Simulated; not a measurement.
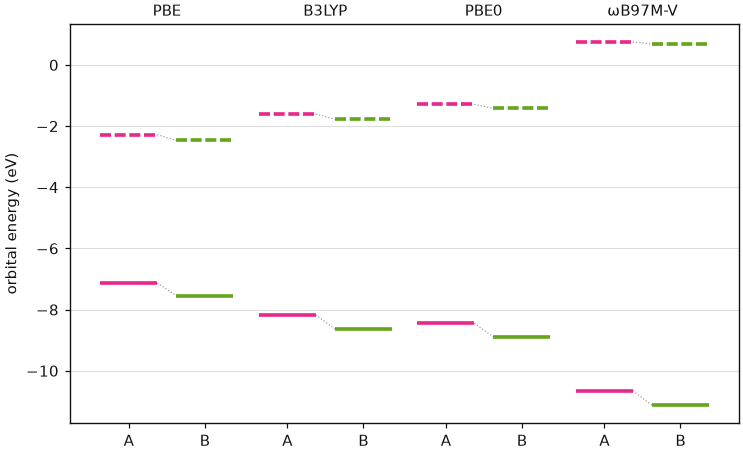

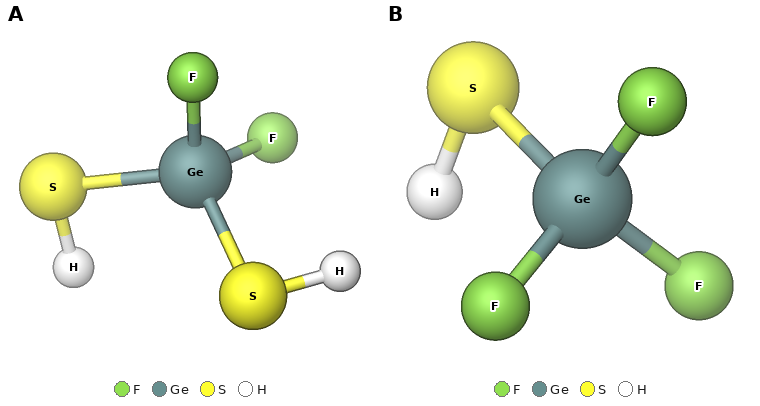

One change: A, GeH₂S₂F₂ (SMILES [F][Ge]([F])([SH])[SH]), becomes B, GeHSF₃ (SMILES [F][Ge]([F])([F])[SH]). SH on Ge is replaced by F. HOMO (solid) and LUMO (dashed) computed in def2-TZVPP at PBE0-D4/def2-TZVP geometries, both minima by their frequencies, gas phase. Empty levels above zero depend strongly on the basis.

Q: What does the change do to HOMO and LUMO?

A: PBE: the HOMO falls by 0.41 eV, the LUMO falls by 0.19 eV, and the separation goes from 4.85 to 5.07 eV. B3LYP: the HOMO falls by 0.46 eV, the LUMO falls by 0.17 eV, and the separation goes from 6.57 to 6.85 eV. PBE0: the HOMO falls by 0.45 eV, the LUMO falls by 0.12 eV, and the separation goes from 7.15 to 7.48 eV. ωB97M-V: the HOMO falls by 0.48 eV, the LUMO falls by 0.07 eV, and the separation goes from 11.41 to 11.81 eV.

Q: Do the functionals agree on the effect?

A: They agree on the direction for both levels; the HOMO shift lies between −0.48 and −0.41 eV and the LUMO shift between −0.19 and −0.07 eV, while the separations themselves differ by up to 6.7 eV between functionals.
